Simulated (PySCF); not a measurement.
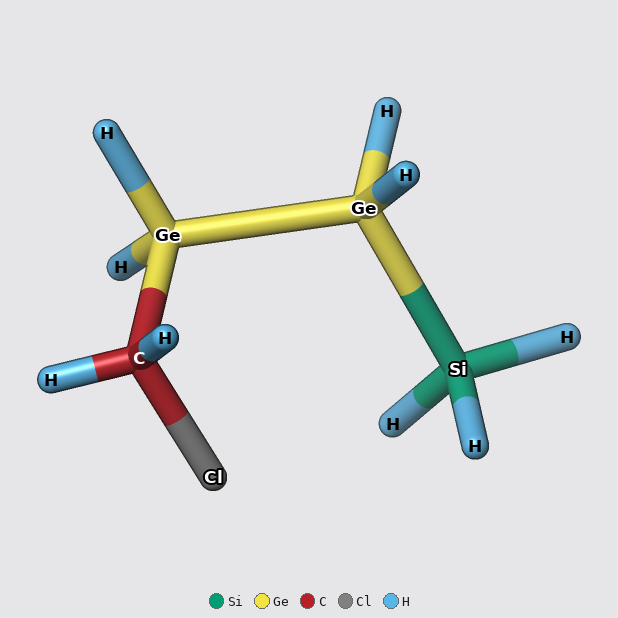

Computed geometry: PBE0-D3(BJ)/def2-SVP optimisation. No frequency run is at hand to confirm it as a minimum. Level of theory: PBE0/aug-cc-pVDZ, gas phase (PySCF 2.14.0). Excitations: vertical, linear response.

What is the LUMO energy (Kohn–Sham orbital)?

−0.48 eV.

Give the HOMO energy (Kohn–Sham orbital) at this level.

−7.78 eV.

Give the lowest vertical singlet excitation at this level.

6.32 eV.

Give the dipole moment at this level.

1.53 D.

Run time: the TDDFT PBE0/aug-cc-pVDZ run behind this (14 atoms in its input) needed 48 s of wall time on one thread (processor not recorded).
